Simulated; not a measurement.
**VF3 (honeycomb trihalide sheet): how robust is the cRPA U?**

Wanted: the sensitivity and cost of U and J for VF3 (honeycomb trihalide sheet).

Main program and level: unnamed code; constrained RPA on LDA, plane waves, PAW.

**1. Set-up**

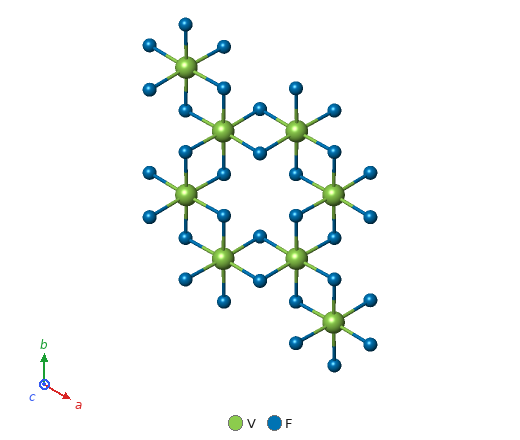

The cell as given, from above (vanadium green, fluorine blue). 2×2×1 cells are drawn. Some periodic images of atoms are drawn too.

The cell holds 8 atoms: 2 V and 6 F. Its edges and angles: a = 4.573 Å, b = 4.573 Å, c = 28.224 Å, α = 90.0°, β = 90.0°, γ = 120.0°. Vacuum lies along c.

The structure was relaxed with LDA. The structure was generated from a model, not taken from a measurement. The runs that relaxed it are not among those shown. The program's search for lower electronic states was switched off, so nothing shows that the state found is the lowest. The default PAW set here is soft_2. Its files were made with PBE. The Coulomb interaction is cut off across the vacuum.

**2. Base: V t2g, bands v2 to c4, 6×6×1 mesh, medium accuracy**

Constrained RPA screens the interaction with every transition except those inside the target bands, which a later many-body model would treat itself.

input.yaml

```yaml
crystal:
  lattice:
    - [3.7335704, -1.8667852, -1.8667852]
    - [-1.8667852, 3.7335704, -1.8667852]
    - [16.295134, 16.295134, 16.295134]
  atoms:
    - { symbol: V, position: [0.3333333333, 0.6666666667, 0.32263322] }
    - { symbol: V, position: [0.6666666667, 0.3333333333, 0.32263322] }
    - { symbol: F, position: [0.3259161511, 0.0, 0.3623062109] }
    - { symbol: F, position: [0.0, 0.3259161511, 0.3623062109] }
    - { symbol: F, position: [0.6740838489, 0.6740838489, 0.3623062109] }
    - { symbol: F, position: [0.6740838489, 0.0, 0.2829602291] }
    - { symbol: F, position: [0.0, 0.6740838489, 0.2829602291] }
    - { symbol: F, position: [0.3259161511, 0.3259161511, 0.2829602291] }
  periodic: [true, true, false]
kpoints:
  mp_grid: { grid: [6, 6, 1] }
hamiltonian:
  xc: lda
scf:
  occupations: { method: gaussian, width: 0.08 }
  n_extra_bands: 24
  max_iter: 150
  lower_state_search: "off"
output:
  crpa:
    kmesh: [6, 6, 1]
    target_bands: [v2, c4]
    projections: [{ species: V, l: d, shell: 3, orbitals: [dxz, dyz, dxy] }]
  local_orbitals:
    kmesh: [12, 12, 1]
    orbitals: [{ species: V, l: d, shell: 3, orbitals: [dxz, dyz, dxy] }]
    window: { bands: [v2, c4] }
    seedname: lo
```

On the command line:

```console
dft run input.yaml --threads 4 --pin off --max-ram 14745MiB --backend cpu --events-out ev --progress --plain --runs-dir out
```

Numbers of over 12 decimals in the logs are rounded to 6 here.

What it wrote:

```text
scf.n_extra_bands = 24 over 34 filled bands (N_el = 68.0): the run solves 58 bands
Engine: dft, aarch64-unknown-linux-gnu
Pseudopotentials: kind: paw
Pseudopotential: V, paw, valence charge 13, recommended cutoff 420 eV (normal), V.paw
Pseudopotential: F, paw, valence charge 7, recommended cutoff 420 eV (normal), F.paw
Functional definition: SPW92
  exchange = slater_x
  correlation = pw_c
Crystal: 8 atoms, lattice volume = 511.080 Å³
Basis set: ecut = 420 eV, 10073 PW (Γ)
Bands: 58, of which v1, the nominal top of the filled ones, is band 34 counted from 1 (33 counted from 0)
Symmetry: 12 space group operations
Space group: P-31m (ITA 162), of the structure as read, at distance tolerance 8.0e-5 Å
k-points: 7 of 36
Non-local potential: V, projectors of the file, l = 0: 3, l = 1: 2, l = 2: 3, l = 3: 1
Non-local potential: F, projectors of the file, l = 0: 2, l = 1: 2, l = 2: 1
PAW form: soft (Blöchl's): semilocal exchange-correlation on the pseudo side does not see the compensation charge
PAW frozen core: V, regenerated for the run's functional, and the local potential with it (the file was generated under x = pbe(κ = 0.804, μ = 0.219515), c = pbe(β = 0.066725))
PAW frozen core: F, regenerated for the run's functional, and the local potential with it (the file was generated under x = pbe(κ = 0.804, μ = 0.219515), c = pbe(β = 0.066725))
PAW one-centre angular grid: V, 590 points (default); XC on 64 Gauss nodes
PAW one-centre angular grid: F, 110 points (default); XC on 64 Gauss nodes
Initial density: superposition of atomic densities (neutral atoms: chi_scale 0, normalization atom), corrected by the library's trained network
Initial wavefunctions: pseudopotential atomic-orbital guess
Functional: x = slater, c = lda
SCF iter   1: F=—  HF=-10487.738589 eV  |F-HF|=—  |Δ(HF+E_count)|=         —  Δρ=9.93e-3  dr2=3.28e-1  ethr=1.77e-3  ⟨swp⟩=9.9  Hψ=2567  notcnv=0  defer=68
preconditioner: auto → LDOS  [metal: Δε(μ)=0.047 eV  Ē_g=16.727 eV  σ=0.080 eV  W_gap=0.30  n_scr=82 (ndim 8)  ℏωp=11.8 eV  f_vac=0.819  D(μ)=9.98/eV (n_scr^D=70)  β→1.0]
SCF iter   2: F=—  HF=-10487.667923 eV  |F-HF|=—  |Δ(HF+E_count)|=   7.07e-2  Δρ=6.10e-3  dr2=8.14e-2  ethr=4.82e-4  ⟨swp⟩=3.1  Hψ=945  notcnv=0  defer=112
SCF iter   3: F=—  HF=-10487.646632 eV  |F-HF|=—  |Δ(HF+E_count)|=   2.13e-2  Δρ=1.65e-3  dr2=1.19e-2  ethr=1.20e-4  ⟨swp⟩=2.9  Hψ=650  notcnv=0  defer=112
SCF iter   4: F=—  HF=-10487.645951 eV  |F-HF|=—  |Δ(HF+E_count)|=   6.81e-4  Δρ=7.84e-4  dr2=3.43e-3  ethr=1.75e-5  ⟨swp⟩=3.0  Hψ=565  notcnv=0  defer=112
SCF iter   5: F=—  HF=-10487.645826 eV  |F-HF|=—  |Δ(HF+E_count)|=   1.25e-4  Δρ=4.29e-4  dr2=1.03e-3  ethr=5.05e-6  ⟨swp⟩=2.1  Hψ=461  notcnv=0  defer=112
[...]
cRPA screening: q 22/36 (q-point 11)
cRPA screening: q 26/36 (q-point 12)
cRPA screening: q 28/36 (q-point 15)
cRPA screening: q 30/36 (q-point 16)
cRPA screening: q 34/36 (q-point 17)
cRPA screening: q 36/36 (q-point 22)
SCF converged after 9 iterations
Free energy (F): -10487.645966 eV
Harris-Foulkes:  -10487.645965 eV  (|F-HF|=7.82e-7)
Internal energy: -10487.615040 eV  (E = F + TS)
E sigma→0 (E₀):  -10487.630503 eV
Entropy (-TS):   -0.030926 eV (-3.866 meV/atom)
Fermi energy:    -6.418399 eV
--- Per-component energies (eV) ---
  E_band       = -1677.446837
  E_kinetic    = 1901.791866
  E_local      = -142825.620532  (includes V_loc(G=0)·N_el)
  E_nonlocal   = 369.902299
  E_hartree    = 70301.109334
  E_xc         = -723.750397
  E_vxc        = -931.796858  (∫ρ·V_xc dr)
  E_paw        = -3245.249442  (= ΣΔE_a)
  E_vpaw       = -793.964479  (= ΣTr[D̂ρ^β])
  E_aug_tail   = 0.012716  (compensation charges beyond the density's cutoff)
  E_ewald      = 63732.817307
  E_core_change = 1.371810  (= ΣΔE_core)
  E_smearing   = -0.030926  (= −TS)
  E_closure    = 0.000000  (closes the sum)
  Σ components = -10487.645966   (vs F -10487.645966, Δ=0.00e0)
--- Band table (eV; the first three rows and the last of 7) ---
  k-point 0: bands = [... 30 lower, -10.8858, -10.8858, -6.1632, -6.1632, -6.0715, -5.5373, -5.5373, -5.4500, ... 20 higher]
  k-point 1: bands = [... 30 lower, -11.1324, -10.9558, -6.3745, -6.2691, -6.1900, -5.4627, -5.4041, -5.2861, ... 20 higher]
  k-point 2: bands = [... 30 lower, -11.1706, -11.0357, -6.7422, -6.4334, -6.3508, -5.3583, -5.2596, -5.0056, ... 20 higher]
  k-point 6: bands = [... 30 lower, -11.2027, -11.2027, -6.7653, -6.7118, -6.7118, -5.0587, -5.0587, -5.0483, ... 20 higher]
  the weakly bound empty levels are not read free of the cell's end (no_gap_told)
--- cRPA (band scheme, projected local orbitals): target bands 33..38 (1-based), 6 Wannier function(s), 6×6×1 mesh, 76 bands' worth read of 81 solved, ecut_chi 136.0 eV, v(q+G=0) probe_charge, pair densities all_electron ---
  bands read: the sum over 76 bands ends inside a degenerate multiplet in 1 slot, whose members it reads at an even weight; the widest, k=0: bands 76 to 77 (counted from 1) at 1/2 each
  χ-basis size per q: N_G = 1806..1883
  window electrons = 4.0000, filled by tetrahedron_uncorrected; constrained ε̄⁻¹(q = 0, 0) head = 0.843615; min gauge Gram eig = 0.7709
  Kanamori averages over each shell's own Wannier functions (sites counted from 0, functions from 1):
  Each shell's averages of U are screened by what lies outside the whole window alone: parameters of one model of all the shells.
    Site 0, 3D, 3 of 5 d orbitals (Wannier functions 1, 2, 3; wannier90's mr 2, 3, 5):
      screened: U = 7.1993 eV, U' = 6.1726 eV, J = 0.4929 eV
      screened, to within: U = 1.8e-2 eV, U' = 1.8e-2 eV, J = 7.1e-4 eV
      bare: V = 17.8853 eV, V' = 16.5473 eV, J = 0.6443 eV
    Site 1, 3D, 3 of 5 d orbitals (Wannier functions 4, 5, 6; wannier90's mr 2, 3, 5):
      screened: U = 7.1993 eV, U' = 6.1726 eV, J = 0.4929 eV
      screened, to within: U = 1.8e-2 eV, U' = 1.8e-2 eV, J = 7.1e-4 eV
      bare: V = 17.8853 eV, V' = 16.5473 eV, J = 0.6443 eV
  Hermiticity witness max|P − P†| over intra, direct and exchange elements: 5.33e-15 eV (screened), 5.65e-17 eV (bare)
  Reality witness max|Im| over intra, direct and exchange elements: 2.85e-16 eV (screened), 4.59e-16 eV (bare)
```

It took 21 min on 4 threads of Arm Neoverse V1, shared host; peak memory 3.2 GiB.

This step gave:

- U: 7.199 eV
- U prime (inter-orbital): 6.173 eV
- J: 0.4929 eV
- bare V: 17.89 eV
- bare J: 0.6443 eV
- stated bound on U: 0.01775 eV
- U over bare V: 0.4025
- electrons in the window: 4.000
- head of the constrained inverse dielectric matrix: 0.8436
- least eigenvalue of the projection's overlap: 0.7709
- target functions: 6
- bands in the sums: 76
- r.m.s. miss of the model bands: 1.06e-5 eV
- width of the target bands: 2.043 eV
- weight of the projected orbitals in the window: 0.8603

On the V t2g shell, screening brings the on-site interaction from 17.9 eV down to U = 7.20 eV.

**3. Changed: 3×3×1 mesh**

input.yaml: that of step 2 with these lines changed.

```diff
@@ -26,9 +26,4 @@
   crpa:
-    kmesh: [6, 6, 1]
+    kmesh: [3, 3, 1]
     target_bands: [v2, c4]
     projections: [{ species: V, l: d, shell: 3, orbitals: [dxz, dyz, dxy] }]
-  local_orbitals:
-    kmesh: [12, 12, 1]
-    orbitals: [{ species: V, l: d, shell: 3, orbitals: [dxz, dyz, dxy] }]
-    window: { bands: [v2, c4] }
-    seedname: lo
```

What it wrote:

```text
[...]
Crystal: 8 atoms, lattice volume = 511.080 Å³
Basis set: ecut = 420 eV, 10073 PW (Γ)
Bands: 58, of which v1, the nominal top of the filled ones, is band 34 counted from 1 (33 counted from 0)
[... 1 set-up line as in the run before ...]
[...]
k-points: 7 of 36
[...]
SCF iter   1: F=—  HF=-10487.738589 eV  |F-HF|=—  |Δ(HF+E_count)|=         —  Δρ=9.93e-3  dr2=3.28e-1  ethr=1.77e-3  ⟨swp⟩=9.9  Hψ=2567  notcnv=0  defer=68
[...]
SCF iter   9: F=-10487.645966 eV  HF=-10487.645965 eV  |F-HF|=7.82e-7  |Δ(HF+E_count)|=   1.08e-5  Δρ=4.66e-6  dr2=3.61e-8  ethr=1.47e-10  ⟨swp⟩=27.4  Hψ=3808  notcnv=0
SCF 1 converged in 9 iterations: F = -10487.645966 eV  dr2 = 3.61e-8
[...]
NSCF: frozen V_eff on 3 k-points
[...]
cRPA screening: q 1/9
cRPA screening: q 2/9
cRPA screening: q 6/9 (q-point 5)
cRPA screening: q 8/9 (q-point 6)
SCF converged after 9 iterations
[...]
k-point 1: bands = [... 30 lower, -11.1324, -10.9558, -6.3745, -6.2691, -6.1900, -5.4627, -5.4041, -5.2861, ... 20 higher]
  k-point 2: bands = [... 30 lower, -11.1706, -11.0357, -6.7422, -6.4334, -6.3508, -5.3583, -5.2596, -5.0056, ... 20 higher]
  k-point 6: bands = [... 30 lower, -11.2027, -11.2027, -6.7653, -6.7118, -6.7118, -5.0587, -5.0587, -5.0483, ... 20 higher]
  the weakly bound empty levels are not read free of the cell's end (no_gap_told)
[...]
χ-basis size per q: N_G = 1806..1883
[...]
Site 0, 3D, 3 of 5 d orbitals (Wannier functions 1, 2, 3; wannier90's mr 2, 3, 5):
      screened: U = 7.2122 eV, U' = 6.1855 eV, J = 0.4928 eV
      screened, to within: U = 1.4e-2 eV, U' = 1.4e-2 eV, J = 7.9e-4 eV
      bare: V = 17.9063 eV, V' = 16.5683 eV, J = 0.6444 eV
    Site 1, 3D, 3 of 5 d orbitals (Wannier functions 4, 5, 6; wannier90's mr 2, 3, 5):
      screened: U = 7.2122 eV, U' = 6.1855 eV, J = 0.4928 eV
      screened, to within: U = 1.4e-2 eV, U' = 1.4e-2 eV, J = 7.9e-4 eV
      bare: V = 17.9063 eV, V' = 16.5683 eV, J = 0.6444 eV
[...]
[key lines of the parts left out:]
Free energy (F): -10487.645966 eV
Fermi energy:    -6.418399 eV
```

Wall time 3.3 min (4 threads); peak memory 2.4 GiB.

This step gave:

```
U                                                 : 7.212 eV
U prime (inter-orbital)                           : 6.185 eV
J                                                 : 0.4928 eV
bare V                                            : 17.91 eV
bare J                                            : 0.6444 eV
stated bound on U                                 : 0.01359 eV
U over bare V                                     : 0.4028
electrons in the window                           : 4.000
head of the constrained inverse dielectric matrix : 0.8163
least eigenvalue of the projection's overlap      : 0.7709
target functions                                  : 6
bands in the sums                                 : 76
width of the target bands                         : 2.043 eV
weight of the projected orbitals in the window    : 0.8603
```

On the V t2g shell, screening brings the on-site interaction from 17.9 eV down to U = 7.21 eV.

**4. Changed: PBE**

This step: constrained RPA on PBE, plane waves, PAW.

input.yaml: that of step 3 with these lines changed.

```diff
@@ -18,3 +18,3 @@
 hamiltonian:
-  xc: lda
+  xc: pbe
 scf:
@@ -26,3 +26,3 @@
   crpa:
-    kmesh: [3, 3, 1]
+    kmesh: [6, 6, 1]
     target_bands: [v2, c4]
```

What it wrote:

```text
[...]
Crystal: 8 atoms, lattice volume = 511.080 Å³
Basis set: ecut = 420 eV, 10073 PW (Γ)
Bands: 58, of which v1, the nominal top of the filled ones, is band 34 counted from 1 (33 counted from 0)
[... 1 set-up line as in the run before ...]
[...]
k-points: 7 of 36
[...]
screened: U = 7.3359 eV, U' = 6.2929 eV, J = 0.5015 eV
      screened, to within: U = 1.9e-2 eV, U' = 1.9e-2 eV, J = 7.2e-4 eV
      bare: V = 18.0555 eV, V' = 16.7007 eV, J = 0.6546 eV
    Site 1, 3D, 3 of 5 d orbitals (Wannier functions 4, 5, 6; wannier90's mr 2, 3, 5):
      screened: U = 7.3359 eV, U' = 6.2929 eV, J = 0.5015 eV
      screened, to within: U = 1.9e-2 eV, U' = 1.9e-2 eV, J = 7.2e-4 eV
      bare: V = 18.0555 eV, V' = 16.7007 eV, J = 0.6546 eV
[...]
[key lines of the parts left out:]
SCF converged after 8 iterations
Free energy (F): -10678.803458 eV
Fermi energy:    -6.037263 eV
```

The job ended after 20 min (4 threads; peak memory 3.2 GiB; 79 min of CPU time).

This step gave:

```yaml
u: 7.336 eV
u_prime_inter_orbital: 6.293 eV
j: 0.5015 eV
bare_v: 18.06 eV
bare_j: 0.6546 eV
stated_bound_on_u: 0.01839 eV
u_over_bare_v: 0.4063
electrons_in_the_window: 4.000
head_of_the_constrained_inverse_dielectric_matrix: 0.8473
least_eigenvalue_of_the_projection_s_overlap: 0.7745
target_functions: 6
bands_in_the_sums: 76
width_of_the_target_bands: 1.997 eV
weight_of_the_projected_orbitals_in_the_window: 0.8629
```

On the V t2g shell, screening brings the on-site interaction from 18.1 eV down to U = 7.34 eV.

**5. Changed: PBEsol**

This step: constrained RPA on PBEsol, plane waves, PAW.

input.yaml: that of step 4 with these lines changed.

```diff
@@ -18,3 +18,3 @@
 hamiltonian:
-  xc: pbe
+  xc: pbesol
 scf:
```

What it wrote:

```text
[...]
Crystal: 8 atoms, lattice volume = 511.080 Å³
Basis set: ecut = 420 eV, 10073 PW (Γ)
Bands: 58, of which v1, the nominal top of the filled ones, is band 34 counted from 1 (33 counted from 0)
[... 1 set-up line as in the run before ...]
[...]
k-points: 7 of 36
[...]
screened: U = 7.2609 eV, U' = 6.2294 eV, J = 0.4956 eV
      screened, to within: U = 1.9e-2 eV, U' = 1.9e-2 eV, J = 7.1e-4 eV
      bare: V = 17.9245 eV, V' = 16.5822 eV, J = 0.6472 eV
    Site 1, 3D, 3 of 5 d orbitals (Wannier functions 4, 5, 6; wannier90's mr 2, 3, 5):
      screened: U = 7.2609 eV, U' = 6.2294 eV, J = 0.4956 eV
      screened, to within: U = 1.9e-2 eV, U' = 1.9e-2 eV, J = 7.1e-4 eV
      bare: V = 17.9245 eV, V' = 16.5822 eV, J = 0.6472 eV
[...]
[key lines of the parts left out:]
SCF converged after 9 iterations
Free energy (F): -10577.303561 eV
Fermi energy:    -6.059357 eV
```

Run time: 21 min. Hardware: 4 threads; peak memory 3.2 GiB.

Numbers from this step:

- U: 7.261 eV
- U prime (inter-orbital): 6.229 eV
- J: 0.4956 eV
- bare V: 17.92 eV
- bare J: 0.6472 eV
- stated bound on U: 0.01816 eV
- U over bare V: 0.4051
- electrons in the window: 4.000
- head of the constrained inverse dielectric matrix: 0.8456
- least eigenvalue of the projection's overlap: 0.7718
- target functions: 6
- bands in the sums: 76
- width of the target bands: 2.037 eV
- weight of the projected orbitals in the window: 0.8613

On the V t2g shell, screening brings the on-site interaction from 17.9 eV down to U = 7.26 eV.

**6. Side by side**

Times are wall times on 4 threads of Arm Neoverse V1, shared host, good to a factor of about two.

| run | bare V (eV) | U (eV) | J (eV) | bound on U (eV) | width (eV) | time |
| --- | --- | --- | --- | --- | --- | --- |
| target window | 17.89 | 7.199 | 0.493 | 0.0177 | 2.04 | 21 min |
| 3×3×1 mesh | 17.91 | 7.212 | 0.493 | 0.0136 | 2.04 | 3.3 min |
| PBE | 18.06 | 7.336 | 0.502 | 0.0184 | 2.00 | 20 min |
| PBEsol | 17.92 | 7.261 | 0.496 | 0.0182 | 2.04 | 21 min |

**7. Outcome**

- target window: U 7.20 eV, J 0.49 eV
- 3×3×1 mesh: U 7.21 eV, J 0.49 eV
- PBE: U 7.34 eV, J 0.50 eV
- PBEsol: U 7.26 eV, J 0.50 eV

In words: 3×3×1 mesh moves U by +0.01 eV (within the solver's bounds, for the mean over orbitals) at 0.16 times the time. PBE moves U by +0.14 eV. PBEsol moves U by +0.06 eV. The printed bound covers the solver alone, not the mesh, and no denser mesh than the base was run. The parent state is non-magnetic and the interaction static (zero frequency); U depends on the window and the orbitals, so it belongs to this model alone.

[Paths, hosts, dates, memory and timing lines, banners, echoed tables and standing remarks are left out of the program output.]

[Logs are printed without paths, hosts, clocks, repeated set-up lines and the standing remarks that a program may print on its own settings, such as how far it seeks lower states.]

[Runs of the session that timed out or met a known fault of the program may be left out.]

[Hosts, paths, dates, database ids (printed as entryN), source tags and the programs' standing remarks are cut or masked in the printed files.]
